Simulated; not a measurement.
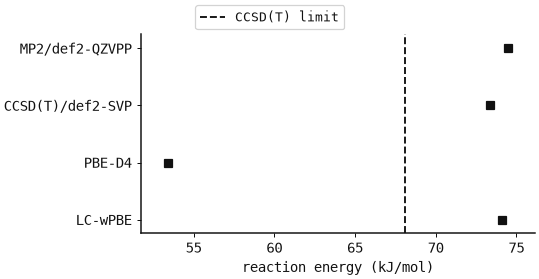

Electronic reaction energy of C₂H₈FNSi (C[Si](C)(N)F) + GaH₃ ([GaH3]) → C₂H₈FGaSi (C[Si](C)(F)[GaH2]) + NH₃ (N) (SMILES in brackets) at several levels (functionals in def2-TZVPP unless a basis is named), isolated molecules at PBE0-D4 triple-zeta geometries, minima by their frequencies, no zero-point or thermal terms. The line is frozen-core CCSD(T) at the basis limit (MP2 extrapolated from triple and quadruple zeta, plus CCSD(T) less MP2 in a smaller set). No dispersion term is added to LC-wPBE. The distance of MP2/def2-QZVPP and CCSD(T)/def2-SVP to the limit includes basis error.

> What do zero-point energy and temperature add?

Zero-point change 7.1 kJ/mol; at 298.15 K and 1 bar the CCSD(T) limit plus thermal terms gives an enthalpy of reaction of 78.3 and a free energy of 72.2 kJ/mol (harmonic PBE0-D4 modes, ideal gas).

> Which level comes closest to the line (CCSD(T) limit), and which misses most?

Closest CCSD(T)/def2-SVP (73.4 kJ/mol), against 68.1 kJ/mol; farthest PBE-D4 (53.4 kJ/mol).

Caveats: no scalar relativity up to krypton; outer-core shells are correlated without core-valence functions, which makes the correlated values less sure.
